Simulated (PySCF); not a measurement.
# C₅H₆OSe: runs on many settings

Which settings matter for C₅H₆OSe (`OCc1cc[se]c1`)?

The runs use PySCF 2.14.0, with density-fitted response routines of our own; the level of theory stands in each step. All values are computed, except where a source is named. Atoms count from 0, in the outputs and in this text.

**1. The molecule as given**

13 atoms, charge 0, multiplicity 1; geometry from: GFN2-xTB.

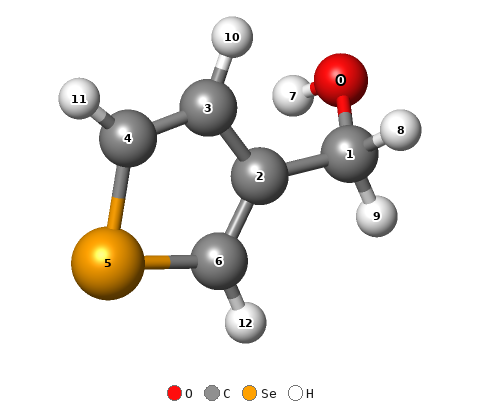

As it starts; oxygen red, carbon grey, selenium orange, hydrogen white, atoms numbered.

**2. NMR shieldings: PBE0/pcSseg-1**

What the job is given:

```
{"job": {"kind": "nmr", "xc": "PBE0", "basis": "pcSseg-1"}, "charge": 0, "multiplicity": 1}
O     -2.050197     0.710763     0.888570
C     -1.539688     0.183853    -0.316751
C     -0.075605    -0.143703    -0.229610
C      0.890830     0.824683     0.159998
C      2.164375     0.366038     0.211604
Se     2.285379    -1.425232    -0.255095
C      0.446503    -1.374567    -0.478603
H     -1.874113     0.084655     1.599695
H     -1.702427     0.967525    -1.063414
H     -2.104086    -0.710039    -0.620759
H      0.611789     1.836855     0.397899
H      3.041512     0.928443     0.476175
H     -0.098660    -2.248788    -0.787437
```

Method: GIAO PBE0/pcSseg-1 NMR shielding, non-relativistic, gas phase.

The run is started by

```console
> OMP_NUM_THREADS=1 python probes_run.py task.json out
```

The driver reads the jobs from task.json and runs them one after another.

What it wrote:

```text
coarse grid: 53248 points
cycle   1  E = -2669.9117648785  dE =  2.121e-01  |g| = 9.416e-01  |ddm| = 3.659e+00
cycle   2  E = -2669.8097683095  dE =  1.020e-01  |g| = 1.066e+00  |ddm| = 1.444e+00
cycle   3  E = -2669.9982972246  dE = -1.885e-01  |g| = 2.104e-01  |ddm| = 1.127e+00
cycle   4  E = -2670.0075557137  dE = -9.258e-03  |g| = 7.632e-02  |ddm| = 2.880e-01
cycle   5  E = -2670.0090268093  dE = -1.471e-03  |g| = 2.312e-02  |ddm| = 9.372e-02
cycle   6  E = -2670.0091349418  dE = -1.081e-04  |g| = 3.170e-03  |ddm| = 1.883e-02
cycle   7  E = -2670.0091355815  dE = -6.397e-07  |g| = 2.094e-03  |ddm| = 3.886e-03
final grid: 112560 points
cycle   8  E = -2670.0091453299  dE =  3.086e-06  |g| = 3.974e-03  |ddm| = 5.648e-03
cycle   9  E = -2670.0091329092  dE =  1.242e-05  |g| = 7.786e-03  |ddm| = 1.045e-02
cycle  10  E = -2670.0091495981  dE = -1.669e-05  |g| = 3.984e-04  |ddm| = 7.139e-03
cycle  11  E = -2670.0091496382  dE = -4.013e-08  |g| = 3.092e-05  |ddm| = 3.857e-04
cycle  12  E = -2670.0091496384  dE = -1.987e-10  |g| = 1.070e-05  |ddm| = 3.998e-05
converged SCF energy = -2670.0091496384

GIAO shielding tensors (ppm)
atom      isotropic    diamagn.    paramagn.     s11        s22        s33       span
  0 O      277.204     388.428    -111.224    240.499    274.506    316.606     76.107
  1 C      119.564     237.548    -117.984     95.250    113.007    150.434     55.184
  2 C       35.815     260.224    -224.408    -41.878     15.385    133.939    175.818
  3 C       50.815     249.041    -198.226    -34.309     38.906    147.849    182.157
  4 C       43.527     256.361    -212.834    -49.663     39.612    140.631    190.294
  5 Se    1195.156    2997.334   -1802.178    876.722   1341.963   1366.783    490.061
  6 C       49.356     252.462    -203.106    -39.725     51.752    136.041    175.766
  7 H       31.204      32.012      -0.808     23.603     29.846     40.164     16.560
  8 H       26.711      27.409      -0.698     23.518     26.103     30.512      6.995
  9 H       26.777      28.675      -1.898     21.359     28.001     30.972      9.613
 10 H       24.084      31.218      -7.134     20.489     24.304     27.458      6.968
 11 H       23.984      30.461      -6.477     20.956     23.088     27.907      6.951
 12 H       24.329      31.847      -7.518     21.295     23.640     28.052      6.758
```

It took 37 s on 1 thread of Arm Neoverse N1, shared host; peak memory 0.86 GiB.

The references, computed at this level on geometries of the same kind, shield at (ppm): 1H TMS 31.72, 13C TMS 186.9, 17O H2O 336.1, 77Se Me2Se 1758. Their shielding less the atom's gives the shift. The references are single molecules in the gas phase, so shifts against H2O, NH3, PH3, H3PO4 or CFCl3 are not on the usual liquid scales and can be off by tens of ppm. Atoms listed in one row are averaged.

| atoms | environment | σ (ppm) | δ (ppm) |
| --- | --- | --- | --- |
| C2 | substituted aromatic carbon | 35.8 | 151.1 |
| C4 | aromatic CH next to the ring selenium | 43.5 | 143.4 |
| C6 | aromatic CH next to the ring selenium | 49.4 | 137.6 |
| C3 | aromatic CH | 50.8 | 136.1 |
| C1 | sp3 CH2 bonded to O, on an aromatic ring | 119.6 | 67.4 |
| H11 | hydrogen on an aromatic CH next to the ring selenium | 23.98 | 7.73 |
| H10 | hydrogen on an aromatic CH | 24.08 | 7.63 |
| H12 | hydrogen on an aromatic CH next to the ring selenium | 24.33 | 7.39 |
| H8, H9 | hydrogen on an sp3 CH2 bonded to O, on an aromatic ring | 26.74 | 4.97 |
| H7 | hydrogen on an alcohol oxygen | 31.20 | 0.51 |
| O0 | alcohol oxygen | 277.2 | 58.9 |
| Se5 | selenium bonded to 2 C, in a 5-membered ring | 1195 | 563 |

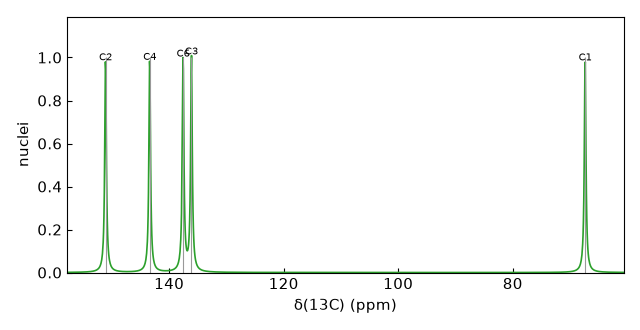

13C lines at the computed shifts, without couplings. Lines are broadened to a width of 0.33 ppm (Lorentzian).

The run also stored atomic charges by several schemes (e):

| atoms | Mulliken | IAO | Hirshfeld | ESP fit |
| --- | --- | --- | --- | --- |
| O0 | -0.45 | -0.55 | -0.23 | -0.64 |
| C1 | 0.23 | -0.05 | 0.00 | 0.24 |
| C2 | -0.32 | -0.04 | -0.03 | 0.02 |
| C3 | 0.01 | -0.18 | -0.07 | -0.19 |
| C4 | -0.21 | -0.34 | -0.10 | -0.32 |
| Se5 | 0.20 | 0.38 | 0.14 | 0.14 |
| C6 | -0.21 | -0.36 | -0.11 | -0.43 |

ESP fit charges:

O0 -0.64; C1 0.24; C2 0.02; C3 -0.19; C4 -0.32; Se5 0.14; C6 -0.43; H7 0.42; H8 0.08; H9 -0.01; H10 0.19; H11 0.24; H12 0.26

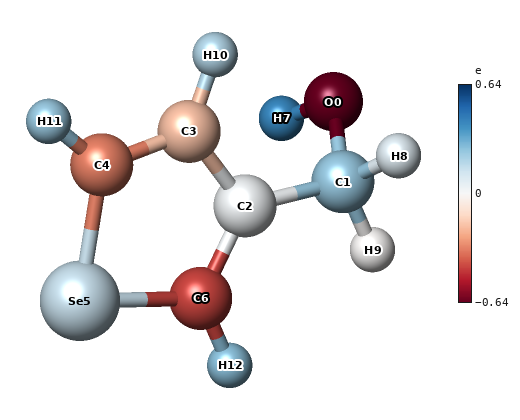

ESP fit charges, as colours on the atoms.

Mayer bond orders: O0–C1 0.96, C1–C2 1.04, C2–C3 1.21, C3–C4 1.60, C4–Se5 1.19, Se5–C6 1.20, C6–C2 1.54.

Ring of atoms C2, C3, C4, Se5, C6: NICS(0) -12.0, NICS(1) -10.8, NICS(1)zz -24.3 ppm (means of both faces).

**3. Ultraviolet spectrum: PBE0/def2-SVPD**

The job, as its differences from that of step 2:

```diff
@@ -1,2 +1,2 @@
-{"job": {"kind": "nmr", "xc": "PBE0", "basis": "pcSseg-1"}, "charge": 0, "multiplicity": 1}
+{"job": {"kind": "uv", "xc": "PBE0", "basis": "def2-SVPD", "nstates": 6, "ntriplets": 2}, "charge": 0, "multiplicity": 1}
 O     -2.050197     0.710763     0.888570
```

Level: TDDFT PBE0/def2-SVPD, vertical, gas phase, core orbitals frozen in the response.

What it wrote:

```text
coarse grid: 53248 points
cycle   1  E = -2669.7473026484  dE =  2.624e-01  |g| = 6.265e-01  |ddm| = 7.079e+00
cycle   2  E = -2669.6381690847  dE =  1.091e-01  |g| = 9.513e-01  |ddm| = 2.337e+00
cycle   3  E = -2669.8263477636  dE = -1.882e-01  |g| = 8.093e-02  |ddm| = 1.635e+00
cycle   4  E = -2669.8274717646  dE = -1.124e-03  |g| = 5.094e-02  |ddm| = 2.826e-01
cycle   5  E = -2669.8281387464  dE = -6.670e-04  |g| = 1.225e-02  |ddm| = 1.328e-01
cycle   6  E = -2669.8281718125  dE = -3.307e-05  |g| = 3.821e-03  |ddm| = 2.959e-02
cycle   7  E = -2669.8281755152  dE = -3.703e-06  |g| = 1.015e-03  |ddm| = 9.844e-03
final grid: 112560 points
cycle   8  E = -2669.8281777395  dE =  6.308e-07  |g| = 1.888e-03  |ddm| = 1.364e-02
cycle   9  E = -2669.8281749219  dE =  2.818e-06  |g| = 3.668e-03  |ddm| = 1.023e-02
cycle  10  E = -2669.8281787360  dE = -3.814e-06  |g| = 2.315e-04  |ddm| = 6.887e-03
cycle  11  E = -2669.8281787502  dE = -1.412e-08  |g| = 2.432e-05  |ddm| = 4.171e-04
cycle  12  E = -2669.8281787503  dE = -1.351e-10  |g| = 5.542e-06  |ddm| = 8.702e-05
converged SCF energy = -2669.8281787503

Static polarisability (au): isotropic 86.611, principal 62.260 85.364 112.211

Singlet excitations
state   eV       nm        f      main configurations
  1   5.3729    230.8   0.00223   H->L+1 0.84, H-1->L+1 0.10
  2   5.4123    229.1   0.12985   H->L 0.76, H-1->L 0.11
  3   5.5650    222.8   0.00424   H-1->L+1 0.86, H->L+1 0.11
  4   5.6460    219.6   0.04981   H-1->L 0.81, H->L 0.13
  5   6.3712    194.6   0.00443   H-2->L 0.96
  6   6.4177    193.2   0.06048   H->L+2 0.89

Triplet excitations (Tamm-Dancoff, eV): 3.6781 4.2009
```

Wall time 55 s (1 thread of Arm Neoverse N1, shared host); peak memory 0.93 GiB.

The orbitals next to the gap, with their largest atomic shares:

| orbital | eV | atoms |
| --- | --- | --- |
| HOMO−3 | -9.33 | Se5 26 %, O0 25 %, C1 15 % |
| HOMO−2 | -8.22 | O0 59 %, C1 13 %, C2 8 % |
| HOMO−1 | -7.05 | C4 24 %, C3 23 %, C6 23 % |
| HOMO | -6.94 | Se5 37 %, C2 20 %, C6 13 % |
| LUMO | -0.71 | Se5 22 %, C6 21 %, C4 21 % |
| LUMO+1 | -0.12 | Se5 70 %, C6 9 %, C4 9 % |
| LUMO+2 | 0.53 | O0 19 %, Se5 16 %, C1 14 % |

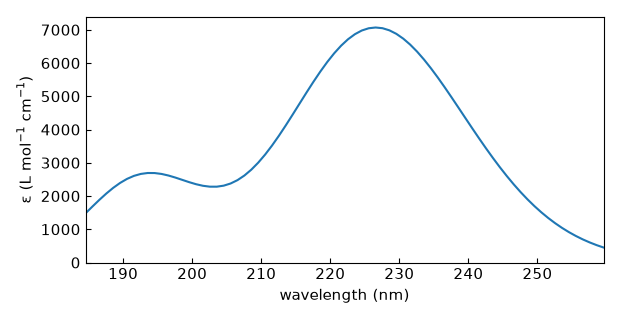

Absorption spectrum: each of the 6 states is a Gaussian band of 0.4 eV half-width at 1/e. Beyond the last state computed it falls off for lack of states.

Ground-state properties from the same run:

| property | computed |
| --- | --- |
| dipole moment (D) | 1.16 |
| polarisability (Å³) | 12.83 |
| HOMO–LUMO gap (eV) | 6.23 |
| −ε(HOMO) (eV) | 6.94 |

**4. Shielding tensors: OPBE/pcSseg-1**

The job, as its differences from that of step 3:

```diff
@@ -1,2 +1,2 @@
-{"job": {"kind": "uv", "xc": "PBE0", "basis": "def2-SVPD", "nstates": 6, "ntriplets": 2}, "charge": 0, "multiplicity": 1}
+{"job": {"kind": "nmr", "xc": "OPBE", "basis": "pcSseg-1", "pop": true, "scf": {"level_shift": 0.2}, "grid": 3}, "charge": 0, "multiplicity": 1}
 O     -2.050197     0.710763     0.888570
```

Level: GIAO OPBE/pcSseg-1 NMR shielding, non-relativistic, gas phase.

What it wrote:

```text
final grid: 163944 points
cycle   1  E = -2671.0904183033  dE = -1.264e-02  |g| = 9.011e-01  |ddm| = 3.612e+00
cycle   2  E = -2671.0643803092  dE =  2.604e-02  |g| = 8.825e-01  |ddm| = 1.154e+00
cycle   3  E = -2671.1864720689  dE = -1.221e-01  |g| = 6.396e-02  |ddm| = 5.564e-01
cycle   4  E = -2671.1871216638  dE = -6.496e-04  |g| = 3.426e-02  |ddm| = 1.096e-01
cycle   5  E = -2671.1873987345  dE = -2.771e-04  |g| = 1.182e-02  |ddm| = 4.056e-02
cycle   6  E = -2671.1874239324  dE = -2.520e-05  |g| = 3.495e-03  |ddm| = 9.881e-03
cycle   7  E = -2671.1874257809  dE = -1.849e-06  |g| = 6.877e-04  |ddm| = 3.205e-03
cycle   8  E = -2671.1874259083  dE = -1.274e-07  |g| = 2.063e-04  |ddm| = 1.055e-03
cycle   9  E = -2671.1874259255  dE = -1.721e-08  |g| = 9.865e-05  |ddm| = 3.876e-04
cycle  10  E = -2671.1874259297  dE = -4.160e-09  |g| = 2.619e-05  |ddm| = 1.591e-04
cycle  11  E = -2671.1874259304  dE = -7.039e-10  |g| = 1.731e-05  |ddm| = 7.458e-05
level shift removed, Fock matrix diagonalised once more
converged SCF energy = -2671.1874259304

GIAO shielding tensors (ppm)
atom      isotropic    diamagn.    paramagn.     s11        s22        s33       span
  0 O      267.883     387.261    -119.378    236.342    262.085    305.222     68.880
  1 C      120.503     238.574    -118.071     95.815    114.034    151.661     55.846
  2 C       45.121     259.968    -214.847    -22.512     24.235    133.641    156.153
  3 C       58.886     247.300    -188.414    -17.167     46.175    147.650    164.818
  4 C       55.275     254.943    -199.667    -26.854     52.522    140.158    167.012
  5 Se    1185.033    2998.909   -1813.876    911.961   1314.896   1328.241    416.280
  6 C       60.823     250.363    -189.539    -17.929     63.517    136.881    154.809
  7 H       31.247      32.013      -0.766     23.874     30.116     39.752     15.878
  8 H       26.626      27.431      -0.805     23.514     26.023     30.341      6.827
  9 H       26.617      28.666      -2.049     21.246     27.765     30.839      9.593
 10 H       24.047      31.515      -7.468     20.661     24.340     27.140      6.479
 11 H       24.038      30.741      -6.703     20.999     23.180     27.934      6.935
 12 H       24.400      32.065      -7.665     21.353     23.773     28.072      6.719
```

Run time: 61 s. Hardware: 1 thread of Arm Neoverse N1, shared host; peak memory 0.72 GiB.

This run: δ C2 142.4, C4 132.2, C3 128.6, C6 126.7, H11 7.63, H10 7.63 ppm.

(Part 1 of 2 ends here.)
